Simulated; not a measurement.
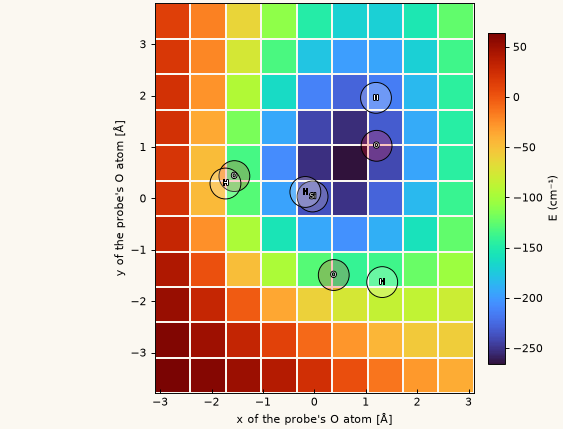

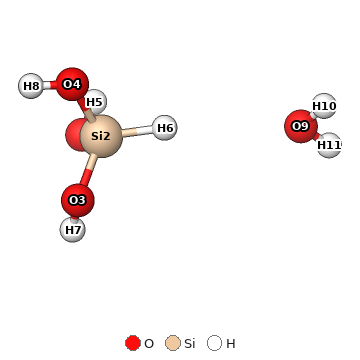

Energy landscape of H₄O₃Si (SMILES O[SiH](O)O) with the probe H2O. The probe is moved over a plane parallel to the molecule's main plane, 5.00 Å above it. First axis: x of the probe's O atom. Second axis: y of the probe's O atom. Nothing is relaxed (molecule and probe rigid, the probe upright with O nearest the plane). Grid: 9 × 11 points. Points are written as (first, second). Energies are in cm⁻¹, from molecule and probe far apart, each relaxed in its own basis (no counterpoise correction). Method: RKS PBE-D4/def2-SVPD.

Drawn: one coloured cell a grid point, labelled circles for the molecule's atoms, projected on the plane. The second picture is the structure at the lowest point.

Q: Describe this landscape.

A: The lowest grid point is at (0.69 Å, 0.69 Å), −266 cm⁻¹ from molecule and probe far apart, each relaxed in its own basis (no counterpoise correction). No other kind of well shows on this grid. The highest grid point, (−2.76 Å, −3.45 Å), lies 330 cm⁻¹ above the lowest. Fitted over the points near the minimum, the curvatures are about 0.0073 and 0.011 eV/Å² along the soft and the stiff direction.

Each point was launched as `dft run input.yaml --threads 1 --pin off --max-ram 2560MiB --backend cpu --events-out ev --progress --plain --runs-dir out`. The whole map (99 points run) took 13 min on 1 thread of Arm Neoverse V1 (shared host).
